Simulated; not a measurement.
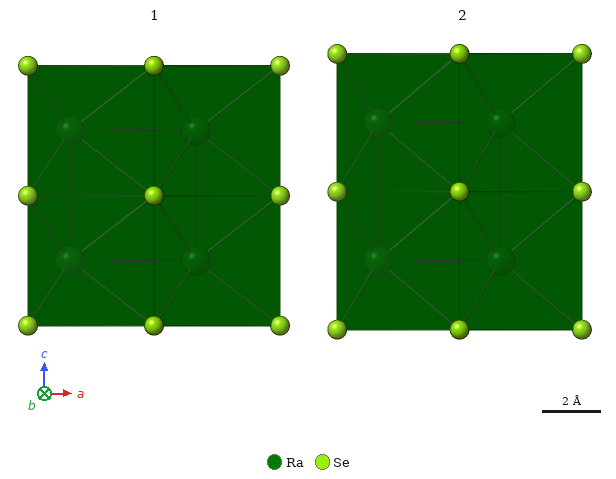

Two geometries of solid RaSe (built on the WC type) (coarse preliminary run), drawn at one scale. One is the start of a relaxation, the other its converged end. A polyhedral model of the cell of the calculation, seen along the b axis.

All numbers below come from an electronic-structure code, DFT PBE, scalar-relativistic, plane waves, PAW. Set-up: plane-wave cutoff 600 eV; k-point mesh 4 × 4 × 4; occupations gaussian; smearing width 0.05 eV; no spin polarisation; cell relaxed at fixed volume; force threshold 0.04 eV/Å; at most 40 steps.

**Which of the two is the end point?**

Structure 1 is the relaxed one. The atoms keep their places relative to the cell (all moves are under 0.005 Å). The drawn cell changes at constant volume: a = b 4.898 → 5.044 Å (+3.0 %), c 4.780 → 4.506 Å (−5.7 %). Near-neighbour distances that change, for instance: Ra–Se 3.702 → 3.682 Å. Bond angles that change, for instance: Se–Ra–Se 80.4° → 75.5°, Ra–Se–Ra 80.4° → 75.5°, Ra–Se–Ra 82.8° → 86.5°. The space group stays P-6m2 (No. 187). Over 2 accepted moves (3 points after the start) the energy falls by 41.7 meV per atom. All forces vanish by symmetry, so only the cell relaxes. Pressure: −4.44 GPa at the start and −4.21 GPa at the end. At 1 point the geometry stayed and the basis and grid were re-selected for the new cell (energy shift of less than 0.05 meV per atom at most each time).

Time and hardware: the PBE fixed-volume relaxation behind this (2 atoms in its input) took 7.8 s (wall time) on 2 threads of AMD EPYC 7B13 (Zen 3), with a peak memory of 0.61 GiB. Command: `dft run input.yaml --threads 2 --pin off --max-ram 3072MiB --backend cpu --events-out ev --progress --plain --runs-dir out`. The host was shared, and the program was a development build.
